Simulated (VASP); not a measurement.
Potential calculation of GaP (part 1 of 2)

GaP (F-43m, 2 atoms in the cell), computed with Kohn-Sham DFT of a periodic cell, PBE, spin-orbit coupling, VASP PAW PBE potentials, recommended (VASP 6.6.1).

The structure was built on a prototype by a generator; it need not be a known phase.

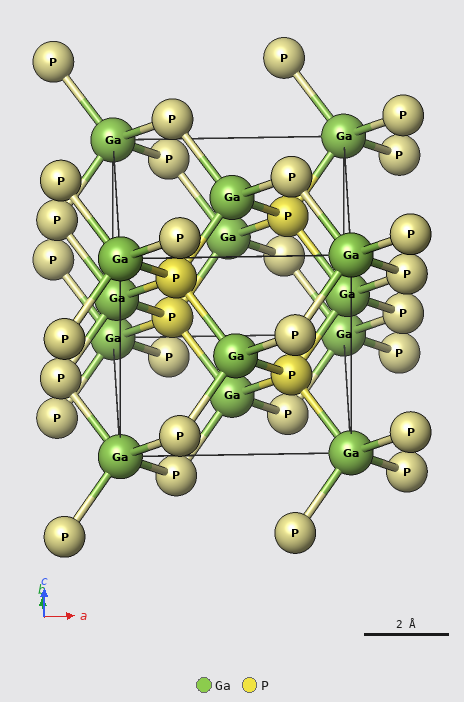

Figure 1. The structure (ball-and-stick view of the cell 4 times as large as that of the calculation, set on its symmetry axes, seen at an oblique angle; neighbours outside the cell are drawn fainter). Near neighbours in the crystal (not all of them lie inside the picture): Ga has 4 P at 2.38 Å; P has 4 Ga at 2.38 Å.

## INCAR
```
SYSTEM = GaP
PREC = Accurate
ENCUT = 520
EDIFF = 1E-7
ISMEAR = 0
SIGMA = 0.02
LREAL = .FALSE.
LASPH = .TRUE.
NELM = 100
ALGO = Fast
ISIF = 2
LWAVE = .FALSE.
LCHARG = .TRUE.
MAGMOM = 0 0 0 0 0 0
LORBIT = 11
LSORBIT = .TRUE.
GGA_COMPAT = .FALSE.
GGA = PE
LVHAR = .TRUE.
KPAR = 4
```

## KPOINTS
```
regular mesh
0
G
  10 10 10
  0 0 0
```

## POSCAR
```
GaP                                     
1.0
   -0.0000000000      2.7526352706      2.7526352706
    2.7526352706     -0.0000000000      2.7526352706
    2.7526352706      2.7526352706     -0.0000000000
  Ga              P             
     1     1
Direct
     0.0000000000000000    0.0000000000000000    0.0000000000000000
     0.2500000000000000    0.2500000000000000    0.2500000000000000
```

Run on 4 threads of Intel Xeon (Granite Rapids), 64 GiB of memory available, shared host.

Command:
```bash
cat potpaw_PBE.64/Ga_d/POTCAR potpaw_PBE.64/P/POTCAR > POTCAR
mpirun -np 4 vasp_ncl > vasp.out
```

## OSZICAR
```
N       E                     dE             d eps       ncg     rms          rms(c)
DAV:   1     0.116413292897E+03    0.11641E+03   -0.86819E+03  3994   0.201E+03
DAV:   2     0.417552844195E+01   -0.11224E+03   -0.10770E+03  4124   0.427E+02
DAV:   3    -0.896055986224E+01   -0.13136E+02   -0.12965E+02  4804   0.120E+02
DAV:   4    -0.938156479690E+01   -0.42100E+00   -0.41955E+00  4492   0.219E+01
DAV:   5    -0.939306516208E+01   -0.11500E-01   -0.11486E-01  5062   0.333E+00    0.413E+00
RMM:   6    -0.915596008789E+01    0.23711E+00   -0.35608E-01  5407   0.560E+00    0.256E+00
RMM:   7    -0.913329082644E+01    0.22669E-01   -0.18025E-01  5344   0.226E+00    0.111E+00
RMM:   8    -0.913297044438E+01    0.32038E-03   -0.22543E-02  5557   0.177E+00    0.258E-01
RMM:   9    -0.913349728029E+01   -0.52684E-03   -0.51910E-03  5861   0.725E-01    0.157E-01
RMM:  10    -0.913365287727E+01   -0.15560E-03   -0.10078E-03  6524   0.329E-01    0.669E-02
RMM:  11    -0.913374993492E+01   -0.97058E-04   -0.20033E-04  5082   0.149E-01    0.193E-02
RMM:  12    -0.913375274194E+01   -0.28070E-05   -0.79610E-05  6112   0.841E-02    0.678E-03
RMM:  13    -0.913375412113E+01   -0.13792E-05   -0.15168E-05  5632   0.385E-02    0.268E-03
RMM:  14    -0.913375423905E+01   -0.11792E-06   -0.34114E-06  6332   0.208E-02    0.103E-03
RMM:  15    -0.913375434357E+01   -0.10452E-06   -0.85175E-07  5916   0.102E-02    0.120E-03
RMM:  16    -0.913375435263E+01   -0.90595E-08   -0.19663E-07  4144   0.525E-03
   1 F= -.91337544E+01 E0= -.91337544E+01  d E =-.102080E-25  mag=    -0.0000    -0.0000     0.0000
```

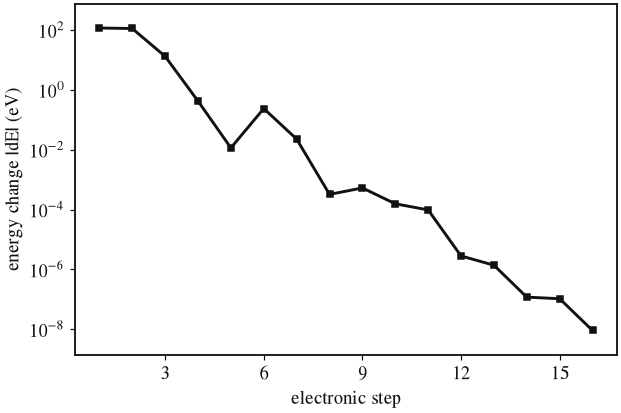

Figure 2. Convergence of the self-consistent field: energy change |dE| against the electronic step. It takes 16 electronic steps. The density is held fixed in the first few steps, and dE rises again when its update begins.

## Parts of OUTCAR
```
SYSTEM = GaP
   PREC = Accurate
   ENCUT = 520
   EDIFF = 1E-7
   ISMEAR = 0
   LREAL = .FALSE.
   LASPH = .TRUE.
   NELM = 100
   ISIF = 2
   LORBIT = 11
   LSORBIT = .TRUE.
   GGA = PE

 ion  position               nearest neighbor table
   1  0.000  0.000  0.000-   2 2.38   2 2.38   2 2.38   2 2.38
   2  0.250  0.250  0.250-   1 2.38   1 2.38   1 2.38   1 2.38

  LATTYP: Found a face centered cubic cell.
 ALAT       =     5.5052705412

  Lattice vectors:

 A1 = (   0.0000000000,   2.7526352706,   2.7526352706)
 A2 = (   2.7526352706,   0.0000000000,   2.7526352706)
 A3 = (   2.7526352706,   2.7526352706,   0.0000000000)

Analysis of symmetry for initial positions (statically):
=====================================================================
 Subroutine PRICEL returns:
 Original cell was already a primitive cell.

 Routine SETGRP: Setting up the symmetry group for a
 face centered cubic supercell.

 Subroutine GETGRP returns: Found 24 space group operations
 (whereof 24 operations were pure point group operations)
 out of a pool of 48 trial point group operations.

The static configuration has the point symmetry T_d .

Analysis of symmetry for dynamics (positions and initial velocities):
=====================================================================
 Subroutine PRICEL returns:
 Original cell was already a primitive cell.

 Routine SETGRP: Setting up the symmetry group for a
 face centered cubic supercell.

 Subroutine GETGRP returns: Found 24 space group operations
 (whereof 24 operations were pure point group operations)
 out of a pool of 48 trial point group operations.

The dynamic configuration has the point symmetry T_d .

Analysis of structural, dynamic, and magnetic symmetry:
=====================================================================
 Subroutine PRICEL returns:
 Original cell was already a primitive cell.

 Routine SETGRP: Setting up the symmetry group for a
 face centered cubic supercell.

 Subroutine GETGRP returns: Found 24 space group operations
 (whereof 24 operations were pure point group operations)
 out of a pool of 48 trial point group operations.

The overall configuration has the point symmetry T_d .

 Subroutine INISYM returns: Found 24 space group operations
 (whereof 24 operations are pure point group operations),
 and found     1 'primitive' translations

----------------------------------------------------------------------------------------

                                     Primitive cell

  volume of cell :      41.7134

  direct lattice vectors                    reciprocal lattice vectors
     0.000000000  2.752635271  2.752635271    -0.181644116  0.181644116  0.181644116
     2.752635271  0.000000000  2.752635271     0.181644116 -0.181644116  0.181644116
     2.752635271  2.752635271  0.000000000     0.181644116  0.181644116 -0.181644116

  length of vectors
     3.892814132  3.892814132  3.892814132     0.314616838  0.314616838  0.314616838

  position of ions in fractional coordinates (direct lattice)
     0.000000000  0.000000000  0.000000000
     0.250000000  0.250000000  0.250000000

  ion indices of the primitive-cell ions
   primitive index   ion index
                 1           1
                 2           2

----------------------------------------------------------------------------------------

 KPOINTS: regular mesh

Automatic generation of k-mesh.
 Grid dimensions read from file:
 generate k-points for:   10   10   10

 Generating k-lattice:

  Cartesian coordinates                     Fractional coordinates (reciprocal lattice)
    -0.018164412  0.018164412  0.018164412     0.100000000  0.000000000  0.000000000
     0.018164412 -0.018164412  0.018164412     0.000000000  0.100000000  0.000000000
     0.018164412  0.018164412 -0.018164412     0.000000000  0.000000000  0.100000000

  Length of vectors
     0.031461684  0.031461684  0.031461684

  Shift w.r.t. Gamma in fractional coordinates (k-lattice)
     0.000000000  0.000000000  0.000000000

 Subroutine IBZKPT returns following result:
 ===========================================

 Found     73 irreducible k-points:

 Following reciprocal coordinates:
            Coordinates               Weight
  0.000000  0.000000  0.000000      1.000000
  0.100000  0.000000  0.000000      4.000000
 -0.100000  0.000000  0.000000      4.000000
  0.200000  0.000000  0.000000      4.000000
 -0.200000  0.000000  0.000000      4.000000
  0.300000  0.000000  0.000000      4.000000
 -0.300000  0.000000  0.000000      4.000000
  0.400000  0.000000  0.000000      4.000000
 -0.400000  0.000000  0.000000      4.000000
  0.500000  0.000000  0.000000      4.000000
  0.100000  0.100000  0.000000      6.000000
  0.200000  0.100000  0.000000     12.000000
 -0.200000 -0.100000  0.000000     12.000000
  0.300000  0.100000  0.000000     12.000000
 -0.300000 -0.100000  0.000000     12.000000
  0.400000  0.100000  0.000000     12.000000
 -0.400000 -0.100000  0.000000     12.000000
  0.500000  0.100000  0.000000     12.000000
  0.500000 -0.100000  0.000000     12.000000
 -0.400000  0.100000  0.000000     12.000000
  0.400000 -0.100000  0.000000     12.000000
 -0.300000  0.100000  0.000000     12.000000
  0.300000 -0.100000  0.000000     12.000000
 -0.200000  0.100000  0.000000     12.000000
 [... further k-points ...]
   k-points           NKPTS =     73   k-points in BZ     NKDIM =     73   number of bands    NBANDS=     26
   number of dos      NEDOS =    301   number of ions     NIONS =      2
   total plane-waves  NPLWV =  27000
   dimension x,y,z NGX =    30 NGY =   30 NGZ =   30
   dimension x,y,z NGXF=    60 NGYF=   60 NGZF=   60
   ions per type =               1   1
   NGX,Y,Z   is equivalent  to a cutoff of  12.81, 12.81, 12.81 a.u.
   NGXF,Y,Z  is equivalent  to a cutoff of  25.62, 25.62, 25.62 a.u.
 SYSTEM =  GaP
   PREC   = accura    normal or accurate (medium, high low for compatibility)
   ISTART =      0    job   : 0-new  1-cont  2-samecut
   ICHARG =      2    charge: 1-file 2-atom 10-const
   ISPIN  =      1    spin polarized calculation?
   LNONCOLLINEAR =      T non collinear calculations
   LSORBIT =      T    spin-orbit coupling
   LASPH  =      T    aspherical Exc in radial PAW
   ENCUT  =  520.0 eV  38.22 Ry    6.18 a.u.   7.24  7.24  7.24*2*pi/ulx,y,z
   NELM   =    100;   NELMIN=  2; NELMDL= -5     # of ELM steps
   EDIFF  = 0.1E-06   stopping-criterion for ELM
   LREAL  =      F    real-space projection
   EDIFFG = 0.1E-05   stopping-criterion for IOM
   NSW    =      0    number of steps for IOM
   IBRION =     -1    ionic relax: 0-MD 1-quasi-New 2-CG
   NFREE  =      0    steps in history (QN), initial steepest desc. (CG)
   ISIF   =      2    stress and relaxation
   ISYM   =      2    0-nonsym 1-usesym 2-fastsym
   POTIM  = 0.5000    time-step for ionic-motion
   TEBEG  =    0.0;   TEEND  =   0.0 temperature during run
   PSTRESS=    0.0 pullay stress
   NELECT =      18.0000    total number of electrons
   NUPDOWN=      -1.0000    fix difference up-down
   EMIN   =  10.00;   EMAX   =-10.00  energy-range for DOS
   EFERMI =   0.00;   METHOD = LEGACY
   ISMEAR =     0;   SIGMA  =   0.02  broadening in eV -4-tet -1-fermi 0-gaus
   EFERMI_NEDOS =   21; number of points for ismear=-14 and -15
   IALGO  =     68    algorithm
   IMIX   =      4    mixing-type and parameters
     AMIX     =   0.40;   BMIX     =  1.00
     AMIX_MAG =   1.60;   BMIX_MAG =  1.00
  volume/ion in A,a.u.               =      20.86       140.75
  Fermi-wavevector in a.u.,A,eV,Ry     =   1.237106  2.337792 20.822789  1.530432
  Thomas-Fermi vector in A             =   2.371687
   LORBIT       =     11    0 simple, 1 ext, 2 COOP (PROOUT), +10 PAW based schemes
   GGA     = PE    functional components
   LHFCALC =     F    Hartree Fock is set to
   AEXX    =    0.0000 exact exchange contribution
   IVDW    =     0    specifies the selected vdW correction
   LEPSILON=     F    determine dielectric tensor
   LRPA    =     F    only Hartree local field effects (RPA)
 RMM-DIIS sequential band-by-band and
 Gauss-broadening in eV      SIGMA  =   0.02
  energy-cutoff  :      520.00
  volume of cell :       41.71
 maximum number of plane-waves:      2316
 NGX is ok and might be reduce to    30
   NGX = 15   NGY = 15   NGZ = 15

 number of electron      18.0000003 magnetization      -0.0000000     -0.0000000      0.0000000

 number of electron      18.0000003 magnetization       0.0000000      0.0000000      0.0000000

 number of electron      18.0000003 magnetization      -0.0000000     -0.0000000     -0.0000000

 number of electron      18.0000003 magnetization      -0.0000000      0.0000000      0.0000000

 Free energy of the ion-electron system (eV)
  ---------------------------------------------------
  ext. energy  EPLUGINS =         0.00000000
  ---------------------------------------------------
  free energy    TOTEN  =        -9.13375435 eV

  energy without entropy =       -9.13375435  energy(sigma->0) =       -9.13375435

 E-fermi :   4.5171     XC(G=0):  -9.6972     alpha+bet :-10.5513

 val. band max:        4.3768456974   @ k =   0.0000   0.0000   0.0000
 cond. band min:       5.9294976191   @ k =   0.0000   0.0000   0.0000
 fundamental gap:      1.5526519216
 Fermi energy:         4.5170563490
```

Timing: the VASP run behind this (2 atoms in its input) took 44 s on 4 MPI ranks of Intel Xeon 6975P-C (Granite Rapids). The machine was shared, so the time is rough.
